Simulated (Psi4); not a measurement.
# doublet [SiHF3]+: levels of theory compared

We compute a comparison of 4 runs (UBHLYP/def2-SVPD, UCAM-B3LYP/def2-SVPD, UM06-2X/def2-SVPD, UPBE0/def2-SVPD) of doublet [SiHF3]+. 

Program for the calculation: Psi4 1.11.

2 further runs of the same task are left out: 2 set aside as unsound or not needed.

**1. The system as given**

[SiHF3]+: 5 atoms, total charge +1, spin state doublet. As SMILES of the parent species, `F[SiH](F)F`. The shape is that of a PBE0-D4/def2-TZVP optimisation. That shape belongs to the parent species and isn't relaxed for this state.

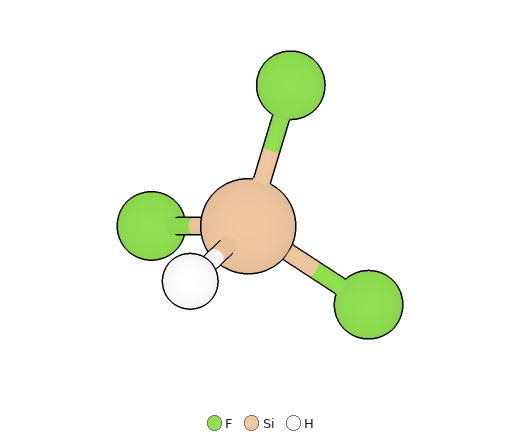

Viewed from a chosen angle; fluorine green, silicon light orange, hydrogen white.

**2. The energy at UBHLYP/def2-SVPD (run 1)**

f3hsi.xyz reads:

```xyz
5
F3HSi
F     -0.447100    -0.082200     1.491300
Si     0.040700     0.001700    -0.001800
F     -0.597100     1.281400    -0.657200
F     -0.495900    -1.263300    -0.767200
H      1.499400     0.062400    -0.065100
```

job.py reads:

```python
import psi4

psi4.set_memory('1600 MB')
psi4.set_num_threads(1)
psi4.core.set_output_file('psi4.out', False)

with open('f3hsi.xyz') as f:
    atoms = ''.join(f.readlines()[2:])
molecule = psi4.geometry('1 2\n' + atoms + 'symmetry c1')

options = {'reference': 'uks', 'puream': True, 'e_convergence': 1e-09, 'd_convergence': 1e-08, 'scf_type': 'pk', 'dft_radial_points': 99, 'dft_spherical_points': 590, 'maxiter': 100}
psi4.set_options(options)

energy_value, wavefunction = psi4.energy('bhhlyp/def2-SVPD', return_wfn=True)
print(f'total energy {energy_value:.8f} hartree = {energy_value * 27.211386:.5f} eV')
```

Command:

```sh
$ python job.py
```

psi4.out:

```text
[...]
  Running in c1 symmetry.
[...]
  Nuclear repulsion =  188.407850402666924
[...]
  Multiplicity = 2
[...]
  Nalpha       = 21
  Nbeta        = 20
[...]
    Number of basis functions: 101
[...]
   @UKS iter   1:  -588.71861023766235    1.11149e-01   5.67994e-03 ADIIS/DIIS
[...]
   @UKS iter  13:  -588.85846894156441   -5.34328e-12   3.48030e-09 DIIS
[...]
   @S^2 Observed:                7.615328931E-01
[...]
    Orbital Energies [Eh]
    ---------------------
    Alpha Occupied:
       1A    -67.606412     2A    -25.630034     3A    -25.629991
       4A    -25.629983     5A     -6.064806     6A     -4.336156
       7A     -4.332449     8A     -4.332448     9A     -1.668748
      10A     -1.638453    11A     -1.638438    12A     -1.018695
      13A     -0.922287    14A     -0.904486    15A     -0.904482
      16A     -0.851060    17A     -0.851055    18A     -0.839179
      19A     -0.824867    20A     -0.824863    21A     -0.805010
    Alpha Virtual:
      22A     -0.207403    23A     -0.207394    24A     -0.192849
      25A     -0.148028    26A     -0.071174    27A     -0.028704
[...]
  @UKS Final Energy:  -588.85846894156441
   => Energetics <=
    Nuclear Repulsion Energy =            188.4078504026669236
    One-Electron Energy =               -1181.7990254296732928
    Two-Electron Energy =                 431.5306739599637922
    DFT Exchange-Correlation Energy =     -26.9979678745218443
    Empirical Dispersion Energy =           0.0000000000000000
    VV10 Nonlocal Energy =                  0.0000000000000000
    Total Energy =                       -588.8584689415644107
[...]
 Multipole Moments:
 ------------------------------------------------------------------------------------
     Multipole            Electronic (a.u.)      Nuclear  (a.u.)        Total (a.u.)
 ------------------------------------------------------------------------------------
 L = 1.  Multiply by 2.5417464519 to convert [e a0] to [Debye]
 Dipole X            :         -0.3144939            2.2804039            1.9659100
 Dipole Y            :         -0.0131139            0.0949100            0.0817961
 Dipole Z            :          0.0136462           -0.0990473           -0.0854012
 Magnitude           :                                                    1.9694634
[...]
```

Standard output:

```text
total energy -588.85846894 hartree = -16023.65510 eV
```

Wall time 22 s (1 thread of AMD EPYC 7R43 (Zen 3), shared host); peak memory 0.65 GiB.

**3. Energy and forces at UCAM-B3LYP/def2-SVPD (run 2)**

f3hsi.in reads:

```
memory 1600 mb

molecule geom {
  1 2
  F     -0.447100    -0.082200     1.491300
  Si     0.040700     0.001700    -0.001800
  F     -0.597100     1.281400    -0.657200
  F     -0.495900    -1.263300    -0.767200
  H      1.499400     0.062400    -0.065100
  symmetry c1
}

set basis def2-SVPD
set reference uks
set puream true
set e_convergence 1e-09
set d_convergence 1e-08
set scf_type pk
set dft_radial_points 99
set dft_spherical_points 590
set maxiter 100

e, wfn = gradient('cam-b3lyp', return_wfn=True)
oeprop(wfn, 'MULLIKEN_CHARGES', 'QUADRUPOLE', 'WIBERG_LOWDIN_INDICES', title='CAM-B3LYP')
```

Command:

```sh
$ psi4 -n 1 f3hsi.in f3hsi.out
```

f3hsi.out:

```text
[...]
  Running in c1 symmetry.
[...]
  Nuclear repulsion =  188.407850402666924
[...]
  Multiplicity = 2
[...]
  Nalpha       = 21
  Nbeta        = 20
[...]
    Number of basis functions: 101
[...]
   @UKS iter   1:  -588.77914145871546    1.47548e-01   5.73328e-03 ADIIS/DIIS
[...]
   @UKS iter  12:  -588.91718955089289   -1.01181e-11   6.97931e-09 DIIS
[...]
   @S^2 Observed:                7.583659617E-01
[...]
  @UKS Final Energy:  -588.91718955089289
   => Energetics <=
    Nuclear Repulsion Energy =            188.4078504026669236
    One-Electron Energy =               -1181.5980065485448449
    Two-Electron Energy =                 443.6405134859282384
    DFT Exchange-Correlation Energy =     -39.3675468909430677
    Empirical Dispersion Energy =           0.0000000000000000
    VV10 Nonlocal Energy =                  0.0000000000000000
    Total Energy =                       -588.9171895508928856
[...]
  -Total Gradient:
     Atom            X                  Y                   Z
    ------   -----------------  -----------------  -----------------
       1       -0.017587962006    -0.000070595740    -0.014449359000
       2        0.111192577923     0.004632930957    -0.004892317228
       3       -0.015952841565    -0.014224507437     0.007802297959
       4       -0.017020607251     0.012184503123     0.008960935541
       5       -0.060674894976    -0.002524125262     0.002628659383
[...]
 Multipole Moments:
 ------------------------------------------------------------------------------------
     Multipole            Electronic (a.u.)      Nuclear  (a.u.)        Total (a.u.)
 ------------------------------------------------------------------------------------
 L = 1.  Multiply by 2.5417464519 to convert [e a0] to [Debye]
 Dipole X            :         -0.4846107            2.2804039            1.7957932
 Dipole Y            :         -0.0201914            0.0949100            0.0747186
 Dipole Z            :          0.0210350           -0.0990473           -0.0780123
 Magnitude           :                                                    1.7990391
 L = 2.  Multiply by 1.3450342976 to convert [e a0^2] to [Debye ang]
 Quadrupole XX       :        -34.5787557           22.1998094          -12.3789464
 Quadrupole XY       :          3.6791436           -3.4243253            0.2548183
[...]
```

It took 37 s on 1 thread of AMD EPYC 7R43 (Zen 3), shared host; peak memory 0.75 GiB.

**4. The energy at UM06-2X/def2-SVPD (run 3)**

input.inp reads:

```
memory 1600 MB

molecule {
  1 2
  F
  Si 1 1.573002
  F 2 1.572886 1 108.25026
  F 2 1.572896 3 108.25417 1 117.13177
  H 2 1.461334 3 110.66611 4 121.43487
  units angstrom
  symmetry c1
}

set basis def2-SVPD
set reference uks
set puream true
set e_convergence 1e-09
set d_convergence 1e-08
set scf_type pk
set dft_radial_points 99
set dft_spherical_points 590
set maxiter 100

energy("m06-2x")
```

Command:

```sh
$ psi4 -n 1 input.inp input.out
```

input.out:

```text
[...]
  Running in c1 symmetry.
[...]
  Nuclear repulsion =  188.407849821203115
[...]
  Multiplicity = 2
[...]
  Nalpha       = 21
  Nbeta        = 20
[...]
    Number of basis functions: 101
[...]
   @UKS iter   1:  -588.73445578226574    1.09448e-01   5.17835e-03 DIIS/ADIIS
[...]
   @UKS iter  13:  -588.85449249514375   -4.77485e-12   6.60537e-09 DIIS
[...]
   @S^2 Observed:                7.591594583E-01
[...]
    Orbital Energies [Eh]
    ---------------------
    Alpha Occupied:
       1A    -67.477696     2A    -25.570802     3A    -25.570764
       4A    -25.570759     5A     -5.997851     6A     -4.314480
       7A     -4.311393     8A     -4.311392     9A     -1.646755
      10A     -1.616063    11A     -1.616053    12A     -1.007829
      13A     -0.916871    14A     -0.902962    15A     -0.902958
      16A     -0.850042    17A     -0.850026    18A     -0.831430
      19A     -0.824272    20A     -0.824267    21A     -0.804780
    Alpha Virtual:
      22A     -0.205726    23A     -0.205723    24A     -0.185389
      25A     -0.156352    26A     -0.080222    27A     -0.044146
[...]
  @UKS Final Energy:  -588.85449249514375
   => Energetics <=
    Nuclear Repulsion Energy =            188.4078498212031150
    One-Electron Energy =               -1181.7085487262609149
    Two-Electron Energy =                 429.4009058986936225
    DFT Exchange-Correlation Energy =     -24.9546994887796778
    Empirical Dispersion Energy =           0.0000000000000000
    VV10 Nonlocal Energy =                  0.0000000000000000
    Total Energy =                       -588.8544924951437451
[...]
 Multipole Moments:
 ------------------------------------------------------------------------------------
     Multipole            Electronic (a.u.)      Nuclear  (a.u.)        Total (a.u.)
 ------------------------------------------------------------------------------------
 L = 1.  Multiply by 2.5417464519 to convert [e a0] to [Debye]
 Dipole X            :         -0.3064395            1.8238159            1.5173763
 Dipole Y            :         -0.1872958            1.1147728            0.9274770
 Dipole Z            :         -0.1355777            0.8062488            0.6706711
 Magnitude           :                                                    1.9006431
[...]
```

Wall time 54 s (1 thread of AMD EPYC 7R43 (Zen 3), shared host); peak memory 0.72 GiB.

**5. The energy at UPBE0/def2-SVPD (run 4)**

job.inp reads:

```
memory 1600 MB

molecule {
  1 2
  F     -0.84489655    -0.15533549     2.81814857
  Si     0.07691185     0.00321253    -0.00340151
  F     -1.12835547     2.42149506    -1.24192801
  F     -0.93711519    -2.38729101    -1.44979788
  H      2.83345535     0.11791891    -0.12302117
  units bohr
  symmetry c1
  no_reorient
  no_com
}

set {
  reference            uks
  puream               true
  e_convergence        1e-09
  d_convergence        1e-08
  scf_type             pk
  dft_radial_points    99
  dft_spherical_points 590
  maxiter              100
}

e, wfn = energy("pbe0/def2-SVPD", return_wfn=True)
print_variables()
```

Command:

```sh
$ psi4 -i job.inp -o job.out -n 1
```

job.out:

```text
[...]
  Running in c1 symmetry.
[...]
  Nuclear repulsion =  188.407850502799874
[...]
  Multiplicity = 2
[...]
  Nalpha       = 21
  Nbeta        = 20
[...]
    Number of basis functions: 101
[...]
   @UKS iter   1:  -588.44618828514922    2.16537e-01   5.54421e-03 ADIIS/DIIS
[...]
   @UKS iter  13:  -588.57216805788846   -1.03455e-11   6.06967e-09 DIIS
[...]
   @S^2 Observed:                7.577515557E-01
[...]
    Orbital Energies [Eh]
    ---------------------
    Alpha Occupied:
       1A    -66.699604     2A    -25.099153     3A    -25.099101
       4A    -25.099093     5A     -5.773912     6A     -4.113852
       7A     -4.111845     8A     -4.111844     9A     -1.544287
      10A     -1.514588    11A     -1.514576    12A     -0.932831
      13A     -0.842265    14A     -0.830153    15A     -0.830149
      16A     -0.775818    17A     -0.775813    18A     -0.763140
      19A     -0.750820    20A     -0.750816    21A     -0.730150
    Alpha Virtual:
      22A     -0.237235    23A     -0.237225    24A     -0.226351
      25A     -0.164355    26A     -0.101085    27A     -0.042013
[...]
  @UKS Final Energy:  -588.57216805788846
   => Energetics <=
    Nuclear Repulsion Energy =            188.4078505027998744
    One-Electron Energy =               -1181.7005561995845255
    Two-Electron Energy =                 444.0441260465759683
    DFT Exchange-Correlation Energy =     -39.3235884076796793
    Empirical Dispersion Energy =           0.0000000000000000
    VV10 Nonlocal Energy =                  0.0000000000000000
    Total Energy =                       -588.5721680578884616
[...]
 Multipole Moments:
 ------------------------------------------------------------------------------------
     Multipole            Electronic (a.u.)      Nuclear  (a.u.)        Total (a.u.)
 ------------------------------------------------------------------------------------
 L = 1.  Multiply by 2.5417464519 to convert [e a0] to [Debye]
 Dipole X            :         23.4239029          -22.2830836            1.1408193
 Dipole Y            :          0.9747486           -0.9272886            0.0474600
 Dipole Z            :         -1.0167221            0.9671618           -0.0495603
 Magnitude           :                                                    1.1428812
[...]
```

Run time: 23 s. Hardware: 1 thread of AMD EPYC 7R43 (Zen 3), shared host; peak memory 0.65 GiB.

**6. Overview of the runs**

| run | level | task | energy (Eh) | HOMO energy (eV) | LUMO energy (eV) | ⟨S²⟩ | wall time |
| --- | --- | --- | --- | --- | --- | --- | --- |
| 1 | UBHLYP/def2-SVPD | energy | -588.858469 | -21.71 | -16.29 | 0.762 | 22 s |
| 2 | UCAM-B3LYP/def2-SVPD | gradient | -588.917190 | -21.21 | -15.91 | 0.758 | 37 s |
| 3 | UM06-2X/def2-SVPD | energy | -588.854492 | -21.72 | -16.31 | 0.759 | 54 s |
| 4 | UPBE0/def2-SVPD | energy | -588.572168 | -19.71 | -16.88 | 0.758 | 23 s |

**7. Summary of results**

```
                                 quantity          value
                      run 4: total energy  -588.57217 Eh
run 4: HOMO energy (highest over α and β)      -19.71 eV
 run 4: LUMO energy (lowest over α and β)      -16.88 eV
                              run 4: ⟨S²⟩          0.758
```

In words: Totals of different functionals can't be ranked against each other. All runs together took 2.3 min, the longest 54 s.
